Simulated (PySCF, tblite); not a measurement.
# GeH10O3Si4: geometry, infrared bands and NMR shifts

Aim: predict the infrared bands and NMR shifts of GeH10O3Si4 (`[SiH3]O[Si@H]1O[SiH2][SiH2][O][GeH2]1`).

The runs use tblite 0.8.0 and PySCF 2.14.0, with density-fitted response routines of our own; the level of theory stands in each step. All values are computed, except where a source is named. Atoms count from 0, in the outputs and in this text.

## Step 1: The molecule as given

18 atoms, charge 0, multiplicity 1; geometry from: force field or distance geometry start.

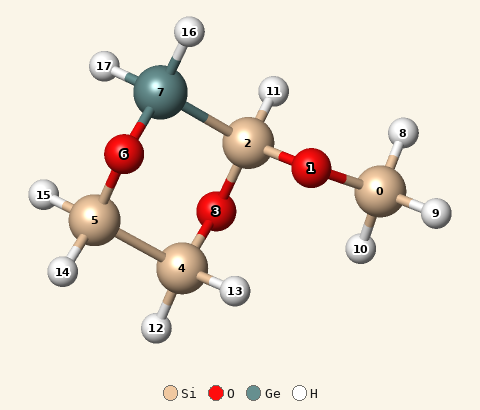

The starting geometry (silicon light orange, oxygen red, germanium teal, hydrogen white), atoms numbered.

## Step 2: Geometry optimisation with GFN2-xTB

What the job is given:

```
{"job": {"kind": "relax", "xc": "GFN2-xTB", "basis": "xTB"}, "charge": 0, "multiplicity": 1}
Si     3.109200    -0.479400     0.042000
O      1.635600    -0.052500     0.841000
Si     0.703700     0.822000    -0.284500
O      0.150200    -0.194900    -1.573800
Si    -0.846600    -1.423100    -0.851300
Si    -2.654500    -0.501900     0.112600
O     -2.168600     0.461500     1.458900
Ge    -1.127000     1.767700     0.800800
H      3.826400     0.733400    -0.374300
H      3.953700    -1.235300     0.970500
H      2.808700    -1.325500    -1.127300
H      1.478600     1.926900    -0.857700
H     -1.304500    -2.334500    -1.906100
H     -0.079500    -2.198500     0.129600
H     -3.538300    -1.568200     0.586000
H     -3.380900     0.322700    -0.850900
H     -0.629200     2.664100     1.958300
H     -1.945900     2.621800    -0.203000
```

Started as:

```bash
> OMP_NUM_THREADS=1 python probes_run.py task.json out
```

The driver reads the jobs from task.json and runs them one after another.

Output:

```text
step      E/eV     max force
  0    -717.97905    2.918
  1    -718.31109    2.092
  2    -718.59269    1.449
  3    -718.67515    0.840
  4    -718.82634    0.791
  5    -718.89308    0.860
  6    -719.03365    0.819
  7    -719.10658    0.603
  8    -719.17984    0.490
  9    -719.22632    0.531
 10    -719.27840    0.515
 11    -719.32467    0.516
 12    -719.36869    0.527
 13    -719.40976    0.572
 14    -719.45033    0.494
 15    -719.48253    0.348
 16    -719.50017    0.239
 17    -719.51036    0.243
 18    -719.51891    0.240
 19    -719.52866    0.224
 20    -719.54160    0.284
 21    -719.55724    0.296
 22    -719.57324    0.301
 23    -719.58600    0.304
 24    -719.59528    0.219
 25    -719.60447    0.230
 26    -719.61561    0.335
 27    -719.62761    0.306
 28    -719.63856    0.326
 29    -719.64790    0.246
 30    -719.65713    0.229
 31    -719.66557    0.277
 32    -719.67356    0.218
 33    -719.67976    0.173
 34    -719.68559    0.200
 35    -719.69268    0.225
 36    -719.70020    0.231
 37    -719.70495    0.158
 38    -719.70738    0.131
 39    -719.70923    0.097
 40    -719.71102    0.091
 41    -719.71301    0.102
 42    -719.71566    0.163
 43    -719.71857    0.203
 44    -719.72114    0.166
 45    -719.72304    0.083
 46    -719.72462    0.086
 47    -719.72669    0.128
 48    -719.73007    0.199
 49    -719.73477    0.236
 50    -719.73972    0.179
 51    -719.74347    0.110
 52    -719.74540    0.098
 53    -719.74670    0.088
 54    -719.74807    0.161
 55    -719.74994    0.095
 56    -719.75175    0.072
 57    -719.75370    0.081
 58    -719.75428    0.077
 59    -719.75531    0.061
 60    -719.75585    0.074
 61    -719.75664    0.067
 62    -719.75718    0.049
 63    -719.75756    0.053
 64    -719.75781    0.051
 65    -719.75813    0.047
 66    -719.75859    0.060
 67    -719.75919    0.073
 68    -719.75978    0.059
 69    -719.76020    0.046
 70    -719.76046    0.038
 71    -719.76068    0.044
 72    -719.76096    0.038
 73    -719.76135    0.041
 74    -719.76174    0.043
 75    -719.76200    0.029
 76    -719.76214    0.025
 77    -719.76226    0.025
 78    -719.76243    0.042
 79    -719.76270    0.053
 80    -719.76305    0.054
 81    -719.76330    0.043
 82    -719.76340    0.021
 83    -719.76344    0.014
 84    -719.76347    0.014
 85    -719.76352    0.017
 86    -719.76359    0.026
 87    -719.76367    0.026
 88    -719.76374    0.018
 89    -719.76378    0.012
 90    -719.76381    0.011
 91    -719.76385    0.016
 92    -719.76390    0.021
 93    -719.76397    0.022
 94    -719.76406    0.017
 95    -719.76414    0.017
 96    -719.76420    0.014
 97    -719.76424    0.014
 98    -719.76428    0.015
 99    -719.76434    0.020
100    -719.76445    0.025
101    -719.76467    0.028
102    -719.76501    0.042
103    -719.76533    0.048
104    -719.76503    0.092
105    -719.76592    0.071
106    -719.76617    0.036
107    -719.76652    0.034
108    -719.76695    0.064
109    -719.76728    0.073
110    -719.76774    0.069
111    -719.76834    0.047
112    -719.76904    0.058
113    -719.76934    0.080
114    -719.76963    0.085
115    -719.76996    0.072
116    -719.77023    0.037
117    -719.77086    0.046
118    -719.77176    0.092
119    -719.77227    0.048
120    -719.77267    0.037
121    -719.77288    0.032
122    -719.77304    0.034
123    -719.77325    0.040
124    -719.77358    0.041
125    -719.77408    0.049
126    -719.77448    0.029
127    -719.77464    0.054
128    -719.77482    0.023
129    -719.77491    0.020
130    -719.77500    0.015
131    -719.77506    0.019
132    -719.77512    0.017
133    -719.77517    0.014
134    -719.77524    0.016
135    -719.77529    0.014
136    -719.77532    0.012
137    -719.77535    0.012
138    -719.77537    0.010
139    -719.77540    0.012
140    -719.77543    0.013
141    -719.77546    0.017
142    -719.77551    0.018
143    -719.77554    0.015
144    -719.77557    0.009
```

Along the way: (not every step is listed)

| step | energy from step 0 (eV) | largest force (eV/Å) |
| --- | --- | --- |
| 0 | 0.0000 | 2.9180 |
| 1 | -0.3320 | 2.0924 |
| 2 | -0.6136 | 1.4488 |
| 3 | -0.6961 | 0.8404 |
| 4 | -0.8473 | 0.7911 |
| 5 | -0.9140 | 0.8605 |
| 6 | -1.0546 | 0.8186 |
| 7 | -1.1275 | 0.6029 |
| 8 | -1.2008 | 0.4896 |
| 21 | -1.5782 | 0.2955 |
| 34 | -1.7065 | 0.2000 |
| 47 | -1.7476 | 0.1276 |
| 60 | -1.7768 | 0.0736 |
| 73 | -1.7823 | 0.0413 |
| 86 | -1.7845 | 0.0257 |
| 99 | -1.7853 | 0.0203 |
| 112 | -1.7900 | 0.0581 |
| 125 | -1.7950 | 0.0495 |
| 138 | -1.7963 | 0.0104 |
| 139 | -1.7963 | 0.0123 |
| 140 | -1.7964 | 0.0132 |
| 141 | -1.7964 | 0.0167 |
| 142 | -1.7965 | 0.0184 |
| 143 | -1.7965 | 0.0146 |
| 144 | -1.7965 | 0.0093 |

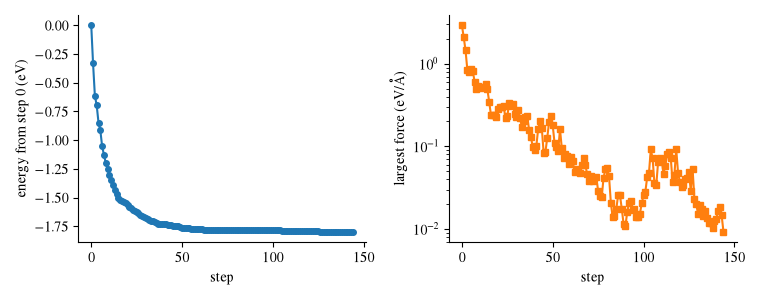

Energy and force, step by step.

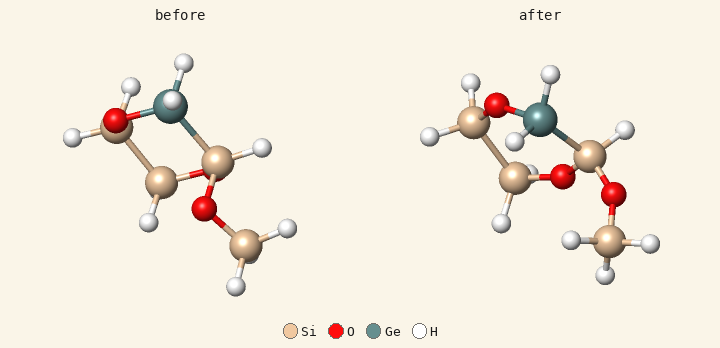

Before and after, at one scale.

Distances of close pairs at the start and the end, largest changes first:

| bond | before (Å) | after (Å) | change (Å) |
| --- | --- | --- | --- |
| Si2–O3 | 1.733 | 1.609 | -0.124 |
| Si0–O1 | 1.730 | 1.625 | -0.105 |
| Si5–O6 | 1.725 | 1.624 | -0.101 |
| O1–Si2 | 1.703 | 1.611 | -0.092 |
| O3–Si4 | 1.739 | 1.653 | -0.086 |
| Si4–Si5 | 2.246 | 2.310 | +0.064 |
| Ge7–H17 | 1.552 | 1.525 | -0.027 |
| Si0–H10 | 1.474 | 1.461 | -0.014 |

The next job starts from the end point, and lists it.

## Step 3: Vibrational analysis with GFN2-xTB

What the job is given:

```
{"job": {"kind": "ir", "xc": "GFN2-xTB", "basis": "xTB"}, "charge": 0, "multiplicity": 1}
Si     3.294916    -0.128196     0.397202
O      2.194392     0.656813    -0.504475
Si     0.648289     0.819348    -0.926374
O      0.020633    -0.607676    -1.324422
Si    -1.225575    -1.668230    -1.091053
Si    -2.837803    -0.518912     0.099724
O     -2.189312     0.849280     0.688276
Ge    -0.596102     1.641819     0.869461
H      4.468263     0.731244     0.274518
H      2.798587    -0.209774     1.774219
H      3.485647    -1.458611    -0.174568
H      0.659221     1.642664    -2.126989
H     -1.540580    -2.059783    -2.469711
H     -0.548250    -2.797355    -0.434538
H     -3.334610    -1.265244     1.266552
H     -3.977290    -0.040085    -0.696359
H     -0.278069     1.322487     2.334853
H     -1.051118     3.096530     0.914593
```

Output:

```text
mode    cm-1     km/mol
  1      14.3      0.04
  2      22.1      0.26
  3      34.1      0.15
  4      43.9      0.13
  5      62.5      3.99
  6      79.6      3.52
  7     144.1      4.85
  8     163.4      1.89
  9     195.5      1.60
 10     242.1     33.82
 11     278.9     30.00
 12     322.4     12.01
 13     353.3     45.18
 14     372.1     46.10
 15     392.4     10.33
 16     443.3     65.20
 17     467.1      2.84
 18     555.2     16.93
 19     576.8     13.45
 20     594.4     39.11
 21     596.5     50.23
 22     607.8      2.00
 23     615.4     21.88
 24     622.8     10.76
 25     627.8     63.30
 26     684.3    325.75
 27     703.9    954.89
 28     727.6    287.62
 29     747.6    159.51
 30     755.8    310.06
 31     772.0     87.93
 32     781.3    188.18
 33     805.0    123.38
 34     811.5    373.69
 35     842.8    316.52
 36     919.8    230.30
 37    1045.2    822.62
 38    1086.1    519.45
 39    1739.4    475.42
 40    1839.1    641.63
 41    2151.1     92.70
 42    2169.8    444.13
 43    2178.0    394.39
 44    2207.5    266.76
 45    2224.1    311.92
 46    2277.0    280.56
 47    2289.7    180.88
 48    2305.9    341.79
```

Which atoms move in the most intense modes:

| cm⁻¹ | km/mol | atoms |
| --- | --- | --- |
| 704 | 954.9 | H11 33 %, Si2 16 % |
| 812 | 373.7 | H8 25 %, H9 22 %, H10 20 %, Si0 13 % |
| 1045 | 822.6 | O3 69 %, Si2 17 % |
| 1086 | 519.5 | O1 75 %, Si2 11 % |
| 1739 | 475.4 | H16 81 %, H17 18 % |
| 1839 | 641.6 | H17 81 %, H16 18 % |
| 2170 | 444.1 | H13 53 %, H14 37 % |
| 2178 | 394.4 | H15 74 %, H13 16 % |

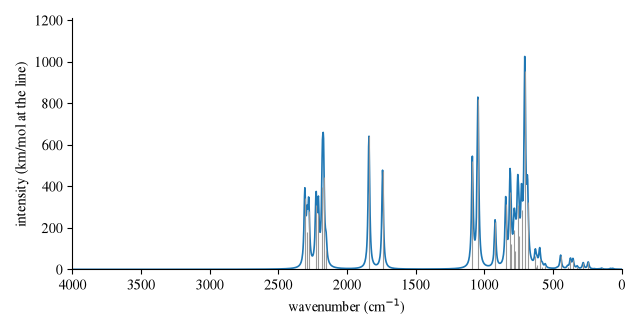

The infrared spectrum from these modes, unscaled. Lines are broadened to a width of 14 cm⁻¹ (Lorentzian).

## Step 4: NMR shieldings: PBE0/pcSseg-1

Settings changed since step 3:

```diff
@@ -1,2 +1,2 @@
-{"job": {"kind": "ir", "xc": "GFN2-xTB", "basis": "xTB"}, "charge": 0, "multiplicity": 1}
+{"job": {"kind": "nmr", "xc": "PBE0", "basis": "pcSseg-1"}, "charge": 0, "multiplicity": 1}
 Si     3.294916    -0.128196     0.397202
```

Level: GIAO PBE0/pcSseg-1 NMR shielding, non-relativistic, gas phase.

Output:

```text
coarse grid: 73328 points
cycle   1  E = -3465.2323131229  dE =  4.108e-01  |g| = 1.569e+00  |ddm| = 4.196e+00
cycle   2  E = -3464.3205331561  dE =  9.118e-01  |g| = 2.625e+00  |ddm| = 3.236e+00
cycle   3  E = -3465.5582714594  dE = -1.238e+00  |g| = 3.563e-01  |ddm| = 2.592e+00
cycle   4  E = -3465.5772701845  dE = -1.900e-02  |g| = 1.495e-01  |ddm| = 3.627e-01
cycle   5  E = -3465.5802941259  dE = -3.024e-03  |g| = 4.921e-02  |ddm| = 1.447e-01
cycle   6  E = -3465.5806960942  dE = -4.020e-04  |g| = 8.546e-03  |ddm| = 4.209e-02
cycle   7  E = -3465.5807048973  dE = -8.803e-06  |g| = 1.782e-03  |ddm| = 7.277e-03
final grid: 148088 points
cycle   8  E = -3465.5808012926  dE =  1.388e-07  |g| = 2.251e-03  |ddm| = 4.000e-03
cycle   9  E = -3465.5808002637  dE =  1.029e-06  |g| = 3.412e-03  |ddm| = 4.031e-03
cycle  10  E = -3465.5808020865  dE = -1.823e-06  |g| = 3.581e-04  |ddm| = 2.428e-03
cycle  11  E = -3465.5808021097  dE = -2.326e-08  |g| = 6.170e-05  |ddm| = 3.426e-04
cycle  12  E = -3465.5808021101  dE = -3.565e-10  |g| = 6.630e-06  |ddm| = 3.876e-05
converged SCF energy = -3465.5808021101

GIAO shielding tensors (ppm)
atom      isotropic    diamagn.    paramagn.     s11        s22        s33       span
  0 Si     391.019     879.909    -488.890    355.868    360.097    457.091    101.223
  1 O      278.144     401.034    -122.890    199.926    282.470    352.038    152.112
  2 Si     390.799     880.522    -489.723    380.315    381.767    410.314     29.999
  3 O      284.080     403.814    -119.734    192.478    296.877    362.885    170.407
  4 Si     377.998     881.252    -503.254    324.986    351.273    457.734    132.748
  5 Si     391.436     880.600    -489.165    340.983    354.546    478.778    137.796
  6 O      372.427     404.510     -32.082    250.375    430.783    436.125    185.750
  7 Ge    1438.216    2761.415   -1323.199   1296.959   1329.132   1688.558    391.599
  8 H       26.640      27.952      -1.312     22.912     24.745     32.264      9.352
  9 H       26.494      30.864      -4.371     22.737     26.105     30.639      7.903
 10 H       26.451      29.563      -3.112     22.879     25.153     31.322      8.443
 11 H       26.378      28.978      -2.600     22.869     23.808     32.457      9.588
 12 H       26.029      28.872      -2.843     22.477     24.365     31.243      8.766
 13 H       25.984      30.799      -4.815     22.367     24.621     30.965      8.598
 14 H       26.244      29.291      -3.047     22.880     24.180     31.673      8.793
 15 H       26.182      28.685      -2.503     22.577     23.941     32.026      9.449
 16 H       25.938      31.368      -5.430     19.813     22.188     35.814     16.001
 17 H       26.304      29.619      -3.315     19.235     22.584     37.093     17.858
```

It took 2 min on 1 thread of Arm Neoverse N1, shared host; peak memory 1.1 GiB.

Shifts follow as δ = σ(reference) − σ, with reference shieldings (ppm) from runs at the same level and on the same kind of geometry: ¹H TMS 31.72, ²⁹Si TMS 349.2, ¹⁷O H2O 336.1, ⁷³Ge GeMe4 1331. The references are single molecules in the gas phase, so shifts against H2O, NH3, PH3, H3PO4 or CFCl3 are not on the usual liquid scales and can be off by tens of ppm. Atoms listed in one row are averaged.

| atoms | environment | σ (ppm) | δ (ppm) |
| --- | --- | --- | --- |
| H16 | hydrogen on a germanium bonded to O, Si, in a 6-membered ring | 25.94 | 5.78 |
| H13 | hydrogen on a silicon bonded to O, Si, in a 6-membered ring | 25.98 | 5.73 |
| H12 | hydrogen on a silicon bonded to O, Si, in a 6-membered ring | 26.03 | 5.69 |
| H15 | hydrogen on a silicon bonded to O, Si, in a 6-membered ring | 26.18 | 5.54 |
| H14 | hydrogen on a silicon bonded to O, Si, in a 6-membered ring | 26.24 | 5.47 |
| H17 | hydrogen on a germanium bonded to O, Si, in a 6-membered ring | 26.30 | 5.41 |
| H11 | hydrogen on a silicon bonded to Ge, 2 O, in a 6-membered ring | 26.38 | 5.34 |
| H8, H9, H10 | hydrogen on a silicon bonded to O | 26.53 | 5.19 |
| Si4 | silicon bonded to O, Si, 2 H, in a 6-membered ring | 378.0 | -28.8 |
| Si2 | silicon bonded to Ge, 2 O, H, in a 6-membered ring | 390.8 | -41.6 |
| Si0 | silicon bonded to O, 3 H | 391.0 | -41.9 |
| Si5 | silicon bonded to O, Si, 2 H, in a 6-membered ring | 391.4 | -42.3 |
| O1 | oxygen bonded to 2 Si | 278.1 | 57.9 |
| O3 | oxygen bonded to 2 Si, in a 6-membered ring | 284.1 | 52.0 |
| O6 | oxygen bonded to Ge, Si, in a 6-membered ring | 372.4 | -36.3 |
| Ge7 | germanium bonded to O, Si, 2 H, in a 6-membered ring | 1438 | -107 |

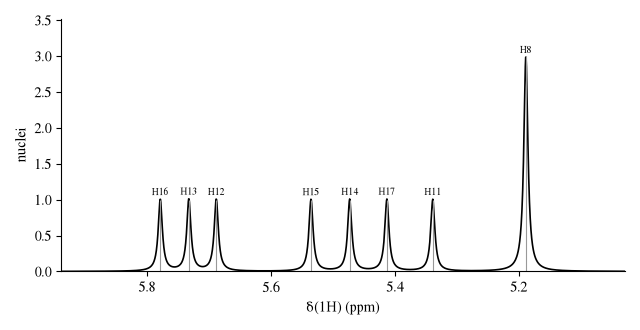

¹H lines at the computed shifts, without couplings. Lines are broadened to a width of 0.01 ppm (Lorentzian).

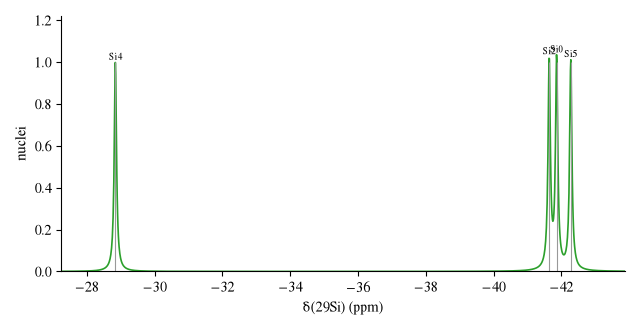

²⁹Si lines at the computed shifts, without couplings. Lines are broadened to a width of 0.08 ppm (Lorentzian).

Charges from the same density, by scheme (e):

| atoms | Mulliken | IAO | Hirshfeld | ESP fit |
| --- | --- | --- | --- | --- |
| Si0 | 0.71 | 0.88 | 0.40 | 0.62 |
| O1 | -0.73 | -0.88 | -0.30 | -0.43 |
| Si2 | 1.14 | 1.11 | 0.40 | 0.51 |
| O3 | -0.74 | -0.88 | -0.30 | -0.34 |
| Si4 | 0.52 | 0.67 | 0.31 | 0.38 |
| Si5 | 0.60 | 0.71 | 0.30 | 0.45 |
| O6 | -0.82 | -0.86 | -0.33 | -0.43 |
| Ge7 | 0.19 | 0.50 | 0.31 | 0.29 |

Hirshfeld charges:

Si0 0.40; O1 -0.30; Si2 0.40; O3 -0.30; Si4 0.31; Si5 0.30; O6 -0.33; Ge7 0.31; H8 -0.08; H9 -0.08; H10 -0.07; H11 -0.08; H12 -0.08; H13 -0.08; H14 -0.09; H15 -0.08; H16 -0.07; H17 -0.07

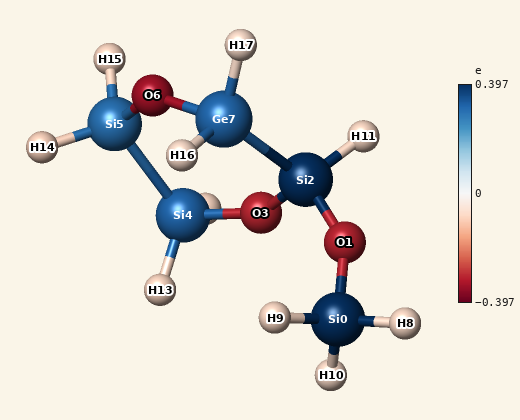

Hirshfeld charges, as colours on the atoms.

Mayer bond orders: Si0–O1 0.91, O1–Si2 0.97, Si2–O3 0.96, O3–Si4 0.85, Si4–Si5 0.88, Si5–O6 1.00, O6–Ge7 0.71, Ge7–Si2 0.81.

Ring of atoms Si2, O3, Si4, Si5, O6, Ge7: NICS(0) -0.5, NICS(1) -0.3, NICS(1)zz 4.2 ppm (means of both faces).

## Step 5: What came out

| quantity | value |
| --- | --- |
| strongest single infrared mode (GFN2-xTB) | 704 cm⁻¹, 955 km/mol |
| zero-point energy (GFN2-xTB) | 57.9 kcal/mol |
| ¹H shifts against TMS (PBE0/pcSseg-1, means over atoms taken as alike) | 5.78, 5.73, 5.69, 5.54, 5.47, 5.41, 5.34, 5.19 ppm |
| ²⁹Si shifts against TMS (PBE0/pcSseg-1) | -28.8, -41.6, -41.9, -42.3 ppm |
| ¹⁷O shifts against H2O (PBE0/pcSseg-1) | 57.9, 52.0, -36.3 ppm |
| ⁷³Ge shifts against GeMe4 (PBE0/pcSseg-1) | -107 ppm |

What this shows: Over 144 steps the energy fell by 1.797 eV; of the close pairs, Si2–O3 changed most, 1.733 to 1.609 Å. All 48 modes are real, so the xTB geometry is a minimum. The strongest single mode, at 704 cm⁻¹, is spread over many atoms; the largest shares are those of H11, Si2. GFN2-xTB is a fitted tight-binding method: band positions and strengths are rough. Its intensities can rank the bands wrongly. At PBE0/pcSseg-1: Shielding is most anisotropic at Ge7 (span 392 ppm, paramagnetic term -1323 ppm). Spin-orbit coupling is left out, which matters for shieldings and couplings at and beside the heavy atoms.
